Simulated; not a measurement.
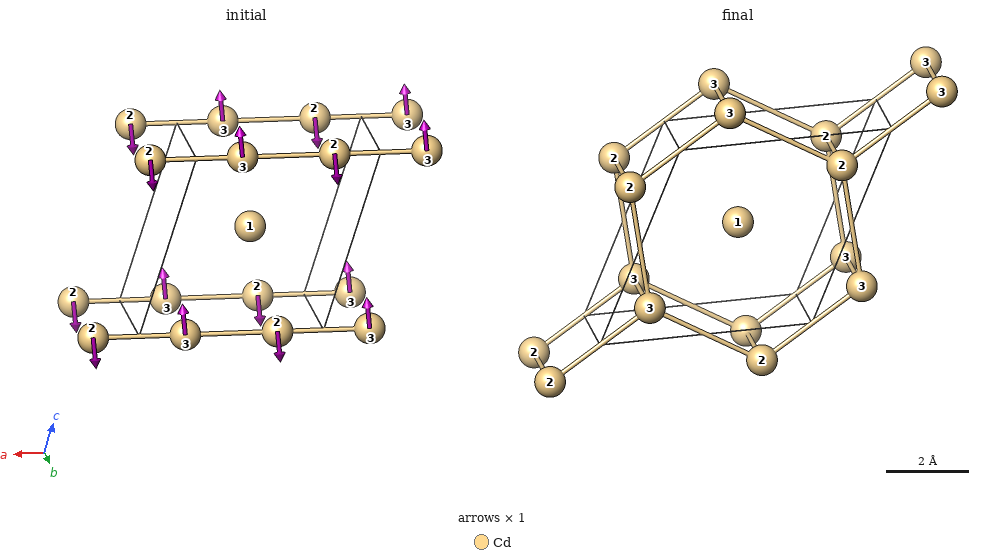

The structure of a crystal of Cd (built on the random type) (coarse preliminary run) before (left) and after (right) a relaxation, at one scale. The purple arrows give the displacements (the part carried along by the change of the cell is left out), at their true length.

Style: ball-and-stick. Shown: the cell of the calculation, from a free direction.

Case: random cell with space group P2/m (No. 10).

All numbers below come from DFT PBE, scalar-relativistic, plane waves, PAW. Set-up: plane-wave cutoff 420 eV; k-point mesh 4 × 6 × 4; occupations gaussian; smearing width 0.1 eV; no spin polarisation; cell and atoms relaxed; force threshold 0.04 eV/Å; at most 70 steps.

### What changed between the two?

The energy falls by 830 meV per atom in 18 accepted moves (24 points after the start). The largest force component goes from 0.5 to 0.0042 eV/Å. Pressure: 19.90 GPa at the start and −0.13 GPa at the end. The line search rejected the trial steps at points 8, 12, 17, 18 of the run. The SCF was repeated twice at an unchanged geometry on a basis and grid sized afresh for the cell, which shifted the energy by 6.5 meV per atom at most. The largest moves relative to the cell, 0.81 Å, are those of Cd2 and Cd3. Cd3 goes along [1 0 2]. The volume changes by −0.6 %, with a 4.580 → 5.279 Å (+15.2 %), b 3.556 → 2.896 Å (−18.6 %), c 4.688 → 5.272 Å (+12.5 %), β 107.6° → 116.2°. Near-neighbour distances that change, for instance: Cd2–Cd3 4.552 → 3.132 Å, Cd2–Cd3 (another image) 2.290 → 3.127 Å, Cd2–Cd3 (another image) 2.290 → 3.059 Å, Cd1–Cd1 3.556 → 2.896 Å. New bonds form: Cd2–Cd3 (4.55 → 3.13 Å). Bond angles that change, for instance: Cd3–Cd2–Cd3 180.0° → 117.1°. The space group (tolerance 0.01 Å) goes from P2/m (No. 10) to Cmmm (No. 65).

Run time: the PBE cell relaxation behind this (3 atoms in its input) needed 28 s of wall time on 4 threads (processor not recorded). The program was a development build.
